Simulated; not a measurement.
# Molecular dynamics of CH4Zn (part 5 of 5)

The same run, continued: CH4Zn, SMILES [CH3][ZnH]; RKS revPBE-D4/def2-SVP. It belongs to a series of runs on one base structure; here: dynamics from the start.

Geometry of the input (Å):
```
C  -0.1637  -0.4135  -0.5648
Zn 0.3083  0.6996  0.9736
H  0.6391  -1.1451  -0.8000
H  -1.0948  -0.9909  -0.3786
H  -0.3306  0.2003  -1.4761
H  0.6837  1.5857  2.1997
```

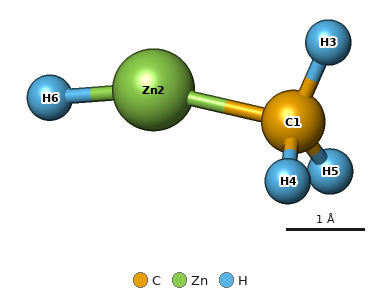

**Figure 1.** The geometry at step 150 of the log (ball-and-stick view, seen at a tilt; atoms are numbered from 1 in the order of the input).

### Trajectory as extended XYZ, continued
```
6
Properties=species:S:1:pos:R:3:forces:R:3 step=133 time_fs=66.5 energy=-49509.91157 temperature=958.7
C     0.1445   -0.5604   -0.6199    0.8254  -2.0598   1.7328
Zn    0.0067    0.6645    0.9319    0.2960  -0.0244   0.5878
H     1.0802   -0.8208   -1.1472    0.6081   0.6337   0.1774
H    -0.1108   -1.6356   -0.2483   -0.1568   1.2963  -0.1973
H    -0.5272   -0.3465   -1.4051   -1.5642   0.4753  -1.3937
H    -0.0890    1.4435    2.3887   -0.0085  -0.3212  -0.9071
6
Properties=species:S:1:pos:R:3:forces:R:3 step=134 time_fs=67.0 energy=-49509.96731 temperature=965.7
C     0.1421   -0.5624   -0.6203    0.8432  -1.7954   1.0100
Zn    0.0045    0.6629    0.9303    0.2193   0.0236   0.6378
H     1.0994   -0.8070   -1.1462    0.1525   0.7179   0.3084
H    -0.1039   -1.6333   -0.2642   -0.2017   1.0819  -0.0933
H    -0.5488   -0.3395   -1.4089   -1.0472   0.3335  -0.9219
H    -0.1216    1.4614    2.3817    0.0339  -0.3615  -0.9409
6
Properties=species:S:1:pos:R:3:forces:R:3 step=135 time_fs=67.5 energy=-49510.00893 temperature=1004.0
C     0.1398   -0.5644   -0.6210    0.6606  -1.4012   0.2990
Zn    0.0026    0.6614    0.9287    0.1363   0.0674   0.6641
H     1.1155   -0.7935   -1.1399   -0.1636   0.7574   0.3524
H    -0.0998   -1.6282   -0.2808   -0.2553   0.7961   0.0308
H    -0.5727   -0.3339   -1.4176   -0.4551   0.1783  -0.3866
H    -0.1536    1.4804    2.3714    0.0770  -0.3980  -0.9597
6
Properties=species:S:1:pos:R:3:forces:R:3 step=137 time_fs=68.5 energy=-49510.03165 temperature=873.6
C     0.1356   -0.5673   -0.6259    0.1188  -0.4131  -0.7267
Zn   -0.0002    0.6575    0.9251   -0.0251   0.1388   0.6665
H     1.1337   -0.7649   -1.1259   -0.4333   0.7363   0.2610
H    -0.1018   -1.6105   -0.3179   -0.3648   0.0390   0.3192
H    -0.6227   -0.3225   -1.4343    0.5455  -0.0443   0.4401
H    -0.2143    1.5161    2.3433    0.1590  -0.4566  -0.9601
6
Properties=species:S:1:pos:R:3:forces:R:3 step=138 time_fs=69.0 energy=-49510.02217 temperature=842.8
C     0.1340   -0.5689   -0.6293   -0.1508   0.1788  -1.0004
Zn   -0.0013    0.6556    0.9234   -0.0982   0.1517   0.6464
H     1.1358   -0.7474   -1.1189   -0.3856   0.6859   0.1433
H    -0.1042   -1.5995   -0.3388   -0.4340  -0.4544   0.4905
H    -0.6441   -0.3187   -1.4385    0.8747  -0.0899   0.6648
H    -0.2407    1.5295    2.3284    0.1939  -0.4721  -0.9447
6
Properties=species:S:1:pos:R:3:forces:R:3 step=140 time_fs=70.0 energy=-49509.96332 temperature=658.2
C     0.1314   -0.5745   -0.6333   -0.8075   1.4372  -1.3386
Zn   -0.0023    0.6522    0.9209   -0.2457   0.1558   0.5988
H     1.1334   -0.7109   -1.0975   -0.0664   0.5331  -0.1767
H    -0.1152   -1.5801   -0.3738   -0.5737  -1.4844   0.7954
H    -0.6826   -0.3123   -1.4451    1.4344  -0.1564   1.0208
H    -0.2900    1.5517    2.2984    0.2589  -0.4853  -0.8997
6
Properties=species:S:1:pos:R:3:forces:R:3 step=141 time_fs=70.5 energy=-49509.93726 temperature=680.1
C     0.1304   -0.5771   -0.6348   -1.1413   1.7527  -1.3630
Zn   -0.0027    0.6508    0.9202   -0.3262   0.1451   0.5686
H     1.1330   -0.6886   -1.0878    0.0686   0.4255  -0.3066
H    -0.1273   -1.5772   -0.3853   -0.5357  -1.6838   0.8368
H    -0.6995   -0.3114   -1.4464    1.6419  -0.1602   1.1322
H    -0.3172    1.5575    2.2842    0.2928  -0.4793  -0.8679
6
Properties=species:S:1:pos:R:3:forces:R:3 step=143 time_fs=71.5 energy=-49509.92978 temperature=697.6
C     0.1265   -0.5813   -0.6384   -1.3545   1.7282  -1.2209
Zn   -0.0038    0.6489    0.9197   -0.4772   0.0976   0.4824
H     1.1466   -0.6366   -1.0689   -0.1460   0.1951  -0.3545
H    -0.1600   -1.5828   -0.3958   -0.2483  -1.4355   0.7126
H    -0.7264   -0.3045   -1.4374    1.8753  -0.1468   1.1484
H    -0.3713    1.5642    2.2523    0.3506  -0.4385  -0.7680
6
Properties=species:S:1:pos:R:3:forces:R:3 step=144 time_fs=72.0 energy=-49509.93079 temperature=667.1
C     0.1232   -0.5826   -0.6401   -1.3750   1.5852  -1.0929
Zn   -0.0046    0.6477    0.9194   -0.5430   0.0656   0.4256
H     1.1535   -0.6133   -1.0579   -0.2997   0.0946  -0.3672
H    -0.1743   -1.5878   -0.3976   -0.0897  -1.2103   0.6288
H    -0.7382   -0.3011   -1.4291    1.9366  -0.1333   1.1002
H    -0.3969    1.5656    2.2326    0.3708  -0.4017  -0.6945
6
Properties=species:S:1:pos:R:3:forces:R:3 step=146 time_fs=73.0 energy=-49509.94473 temperature=859.5
C     0.1169   -0.5848   -0.6431   -0.9241   1.1901  -0.7259
Zn   -0.0063    0.6445    0.9188   -0.6379  -0.0380   0.2400
H     1.1744   -0.5717   -1.0414   -0.8766  -0.1013  -0.2834
H    -0.2006   -1.5976   -0.3966    0.2426  -0.7884   0.4892
H    -0.7516   -0.3046   -1.3973    1.8123   0.0146   0.7512
H    -0.4483    1.5654    2.1805    0.3838  -0.2770  -0.4711
6
Properties=species:S:1:pos:R:3:forces:R:3 step=147 time_fs=73.5 energy=-49509.94214 temperature=884.0
C     0.1137   -0.5863   -0.6447   -0.4623   1.0067  -0.4282
Zn   -0.0070    0.6429    0.9191   -0.6584  -0.1267   0.1063
H     1.1870   -0.5579   -1.0350   -1.2272  -0.1777  -0.2290
H    -0.2115   -1.6009   -0.3953    0.3745  -0.6677   0.4564
H    -0.7545   -0.3090   -1.3715    1.6009   0.1493   0.4179
H    -0.4747    1.5626    2.1501    0.3725  -0.1839  -0.3234
6
Properties=species:S:1:pos:R:3:forces:R:3 step=149 time_fs=74.5 energy=-49509.89739 temperature=1025.5
C     0.1075   -0.5878   -0.6484    0.5409   0.2696   0.5062
Zn   -0.0077    0.6401    0.9195   -0.6333  -0.3720  -0.2555
H     1.2050   -0.5377   -1.0259   -1.7437  -0.3072  -0.1782
H    -0.2328   -1.6130   -0.3822    0.6899  -0.1764   0.3121
H    -0.7537   -0.3199   -1.3142    0.8548   0.5014  -0.4531
H    -0.5246    1.5522    2.0793    0.2914   0.0845   0.0685
6
Properties=species:S:1:pos:R:3:forces:R:3 step=150 time_fs=75.0 energy=-49509.84126 temperature=912.4
C     0.1045   -0.5880   -0.6499    1.2049  -0.1593   1.1124
Zn   -0.0083    0.6386    0.9196   -0.5867  -0.5245  -0.4737
H     1.2109   -0.5249   -1.0228   -1.9310  -0.3895  -0.1548
H    -0.2439   -1.6189   -0.3718    0.8505   0.0820   0.2132
H    -0.7459   -0.3241   -1.2869    0.2458   0.7318  -1.0030
H    -0.5467    1.5456    2.0410    0.2164   0.2595   0.3058
6
Properties=species:S:1:pos:R:3:forces:R:3 step=151 time_fs=75.5 energy=-49509.75948 temperature=825.0
C     0.1016   -0.5884   -0.6510    1.9928  -0.4788   1.7124
Zn   -0.0089    0.6373    0.9198   -0.5275  -0.6776  -0.7000
H     1.2155   -0.5105   -1.0219   -2.0924  -0.4849  -0.1135
H    -0.2537   -1.6201   -0.3596    0.9699   0.2115   0.1334
H    -0.7341   -0.3282   -1.2654   -0.4702   0.9872  -1.5774
H    -0.5677    1.5401    2.0034    0.1273   0.4425   0.5450
6
Properties=species:S:1:pos:R:3:forces:R:3 step=153 time_fs=76.5 energy=-49509.55662 temperature=749.9
C     0.0960   -0.5881   -0.6508    3.4919  -1.1115   2.9499
Zn   -0.0090    0.6343    0.9202   -0.3896  -0.9504  -1.0877
H     1.2084   -0.4811   -1.0236   -2.1136  -0.6781  -0.0653
H    -0.2774   -1.6175   -0.3362    1.1648   0.3898  -0.0322
H    -0.7050   -0.3241   -1.2311   -2.0806   1.5496  -2.7442
H    -0.6088    1.5331    1.9309   -0.0729   0.8005   0.9795
6
Properties=species:S:1:pos:R:3:forces:R:3 step=154 time_fs=77.0 energy=-49509.46135 temperature=661.0
C     0.0946   -0.5878   -0.6486    4.0178  -1.3889   3.4009
Zn   -0.0087    0.6323    0.9203   -0.3178  -1.0576  -1.2244
H     1.1992   -0.4675   -1.0297   -2.0238  -0.7662  -0.0356
H    -0.2893   -1.6160   -0.3287    1.2494   0.4539  -0.1014
H    -0.6921   -0.3189   -1.2187   -2.7537   1.8016  -3.1925
H    -0.6279    1.5298    1.8992   -0.1719   0.9572   1.1531
6
Properties=species:S:1:pos:R:3:forces:R:3 step=156 time_fs=78.0 energy=-49509.44104 temperature=597.8
C     0.0968   -0.5882   -0.6422    3.5652  -1.5311   3.3929
Zn   -0.0084    0.6284    0.9202   -0.2776  -1.0754  -1.2650
H     1.1747   -0.4458   -1.0409   -1.6046  -0.8954  -0.0509
H    -0.3076   -1.6159   -0.3181    1.3844   0.5966  -0.2389
H    -0.6818   -0.3012   -1.2145   -2.8092   1.8331  -3.1001
H    -0.6711    1.5364    1.8475   -0.2582   1.0723   1.2620
6
Properties=species:S:1:pos:R:3:forces:R:3 step=157 time_fs=78.5 energy=-49509.54371 temperature=806.2
C     0.0995   -0.5885   -0.6369    2.3775  -1.2980   2.8220
Zn   -0.0085    0.6264    0.9201   -0.3334  -0.9541  -1.1533
H     1.1566   -0.4401   -1.0439   -1.1993  -0.9146  -0.1314
H    -0.3135   -1.6156   -0.3143    1.4080   0.6476  -0.3013
H    -0.6867   -0.2852   -1.2259   -2.0315   1.5091  -2.4254
H    -0.6929    1.5492    1.8276   -0.2212   1.0100   1.1894
6
Properties=species:S:1:pos:R:3:forces:R:3 step=159 time_fs=79.5 energy=-49509.71726 temperature=922.0
C     0.1062   -0.5905   -0.6265   -0.6553  -0.5215   1.3843
Zn   -0.0082    0.6213    0.9204   -0.4809  -0.6701  -0.9151
H     1.1120   -0.4319   -1.0538   -0.0812  -0.8736  -0.4496
H    -0.3166   -1.6151   -0.3156    1.3764   0.6489  -0.3827
H    -0.7140   -0.2475   -1.2664   -0.0543   0.5852  -0.6439
H    -0.7303    1.5785    1.7930   -0.1046   0.8311   1.0069
6
Properties=species:S:1:pos:R:3:forces:R:3 step=160 time_fs=80.0 energy=-49509.72070 temperature=886.8
C     0.1106   -0.5915   -0.6214   -2.1233  -0.2530   0.9603
Zn   -0.0080    0.6190    0.9214   -0.5342  -0.5473  -0.8386
H     1.0857   -0.4344   -1.0617    0.6809  -0.7952  -0.7272
H    -0.3169   -1.6143   -0.3159    1.3501   0.6388  -0.4140
H    -0.7297   -0.2315   -1.2880    0.6833   0.2027   0.0810
H    -0.7443    1.5933    1.7764   -0.0567   0.7541   0.9386
6
Properties=species:S:1:pos:R:3:forces:R:3 step=162 time_fs=81.0 energy=-49509.62238 temperature=762.6
C     0.1181   -0.5946   -0.6104   -4.2354   0.2047   0.3751
Zn   -0.0072    0.6144    0.9221   -0.6916  -0.2191  -0.6215
H     1.0465   -0.4477   -1.0754    1.9203  -0.6156  -1.2614
H    -0.3052   -1.6143   -0.3189    1.1855   0.5258  -0.4281
H    -0.7602   -0.2018   -1.3375    1.7187  -0.4060   1.2011
H    -0.7628    1.6301    1.7556    0.1025   0.5103   0.7347
6
Properties=species:S:1:pos:R:3:forces:R:3 step=163 time_fs=81.5 energy=-49509.57313 temperature=709.8
C     0.1210   -0.5968   -0.6046   -4.5212   0.5523   0.0200
Zn   -0.0071    0.6124    0.9222   -0.7933  -0.0064  -0.4783
H     1.0371   -0.4560   -1.0866    2.0849  -0.5656  -1.3316
H    -0.2921   -1.6102   -0.3223    1.0141   0.2778  -0.3701
H    -0.7730   -0.1921   -1.3605    2.0006  -0.5939   1.5648
H    -0.7708    1.6528    1.7517    0.2149   0.3359   0.5953
6
Properties=species:S:1:pos:R:3:forces:R:3 step=165 time_fs=82.5 energy=-49509.52222 temperature=641.6
C     0.1279   -0.6022   -0.5942   -3.8493   1.3867  -0.9139
Zn   -0.0068    0.6083    0.9224   -0.9660   0.4132  -0.1996
H     1.0367   -0.4799   -1.1253    1.5064  -0.5313  -0.9790
H    -0.2569   -1.6016   -0.3329    0.5895  -0.4372  -0.1696
H    -0.7942   -0.1845   -1.3889    2.2767  -0.7899   1.9587
H    -0.7856    1.7004    1.7535    0.4427  -0.0415   0.3034
6
Properties=species:S:1:pos:R:3:forces:R:3 step=166 time_fs=83.0 energy=-49509.51541 temperature=577.9
C     0.1310   -0.6042   -0.5895   -3.2021   1.6915  -1.4544
Zn   -0.0062    0.6063    0.9223   -1.0257   0.5845  -0.0771
H     1.0447   -0.4954   -1.1463    0.9595  -0.5215  -0.6257
H    -0.2406   -1.6004   -0.3395    0.4114  -0.7307  -0.0712
H    -0.7989   -0.1851   -1.3965    2.3239  -0.8252   2.0461
H    -0.7905    1.7189    1.7592    0.5331  -0.1986   0.1824
```

### Summary

```json
{"quantity": "outcome", "value": "finished"}
{"quantity": "mean temperature over the second half", "value": "826 K"}
{"quantity": "trajectory", "value": "166 steps, 83 fs"}
{"quantity": "ensemble", "value": "nvt_langevin"}
{"quantity": "temperature in the input", "value": "700.0 K"}
{"quantity": "time step", "value": "0.5 fs"}
{"quantity": "potential energy (last step)", "value": "−49509.5155 eV"}
{"quantity": "mean-field energy (last step)", "value": "−49509.2828 eV"}
{"quantity": "largest force (length of the vector) (last step)", "value": "3.903 eV/Å"}
{"quantity": "wall time", "value": "3.7 min"}
{"quantity": "peak memory", "value": "0.11 GiB"}
```

### Notes

So short a trajectory is not equilibrated. The logged temperature at the start can lie below the typed one, since it is counted over all degrees of freedom.

Hardware used: one thread of Arm Neoverse V2. The host was shared with other jobs. The program was a development build.
